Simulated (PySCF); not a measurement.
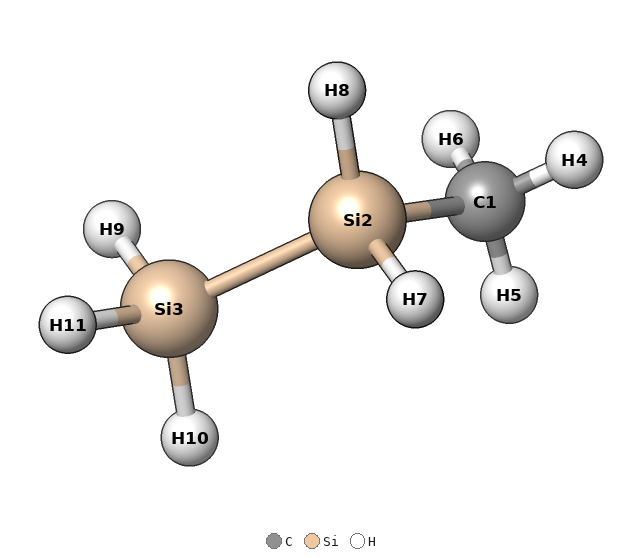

The computed structure is the end point of a GFN2-xTB optimisation. No frequency run is at hand to confirm it as a minimum. Method: B3LYP/pcJ-1 indirect spin-spin coupling, non-relativistic, gas phase (PySCF 2.14.0). Isotopes: 13C, 1H, 29Si.

Give the spin–spin coupling constants of these pairs, with the number of bonds between them: C1/Si2, Si2/H7, Si2/H8, Si3/H11, Si3/H9, Si2/H5, Si2/H11, Si3/H7, Si3/H4.

```
    pair  bonds apart  J (Hz)
 C1, Si2            1   −43.9
 Si2, H7            1  −200.5
 Si2, H8            1  −200.4
Si3, H11            1  −197.2
 Si3, H9            1  −198.3
 Si2, H5            2     5.1
Si2, H11            2    −8.0
 Si3, H7            2   −11.6
 Si3, H4            3   −11.9
```

The geometry is semi-empirical. Around Si such bond lengths and angles can be off by a tenth of an ångström or more and by several degrees, and values that hang on the shape move with them.

Time and hardware: the B3LYP/pcJ-1 indirect spin-spin coupling run behind this (11 atoms in its input) needed 12 s of wall time on one thread (processor not recorded).
